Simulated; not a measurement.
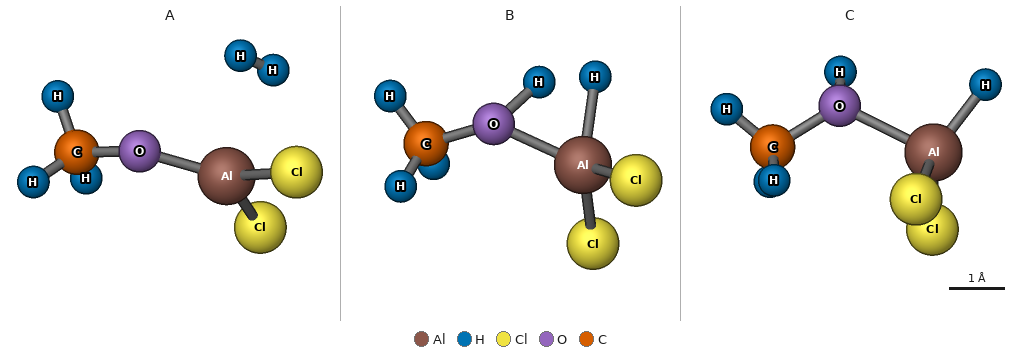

Three geometries of CH5AlCl2O: a saddle point and the two minima that it joins, in shuffled order. Style: ball-and-stick. Shown at a tilt. Sticks join atoms that are closer than about 1.2 times the sum of their covalent radii (a little more with hydrogen).

Stationary points at PBE0-D4/def2-TZVP, single-point energies with wB97M-V, RPA@PBE, BHLYP-D4 (def2-TZVPP where no basis is named). The energies are electronic, without zero-point or thermal terms, and both ends are the minima reached downhill from the saddle, with any fragments still in contact.

### Which frame is the transition state, what reaction does it lead through, and what barrier is to be expected?

Frame B is the saddle point. Counted by bonded pieces, C holds CH₅AlCl₂O and A holds CH₃AlCl₂O + H₂. From C over the saddle to A, a bond forms: H–H (2.80 → 1.05 → 0.76 Å). Bonds break: Al–H (1.57 → 1.75 → 2.33 Å), H–O (0.96 → 1.25 → 2.67 Å). Bonds that stay but change much: Al–O (1.94 → 1.80 → 1.67 Å). The saddle has one imaginary mode, 1228i cm⁻¹. With wB97M-V the barrier is 97.2 kJ/mol from C and 91.8 kJ/mol from A, and A lies 5.4 kJ/mol above C.

```
   level  barrier from C (kJ/mol)  barrier from A (kJ/mol)  A less C (kJ/mol)
 wB97M-V                     97.2                     91.8                5.4
 RPA@PBE                     96.0                     91.6                4.4
BHLYP-D4                    107.5                     99.6                7.9
```

Time and hardware: 12 timed runs behind this (inputs of 10 atoms) needed 1.9 s to 1.7 min of wall time each (median 4.8 s), on 8 threads of Arm Neoverse V1. Of these: BHLYP-D4/def2-TZVPP (3 runs), 1.9 to 2.4 s each; wB97M-V/def2-TZVPP (3 runs), 6 to 7.5 s each; PBE0-D4/def2-TZVP vibrational analysis (3 runs), 91 s to 1.7 min each. This isn't a like-for-like benchmark. The hosts were shared, and the program was a development build.
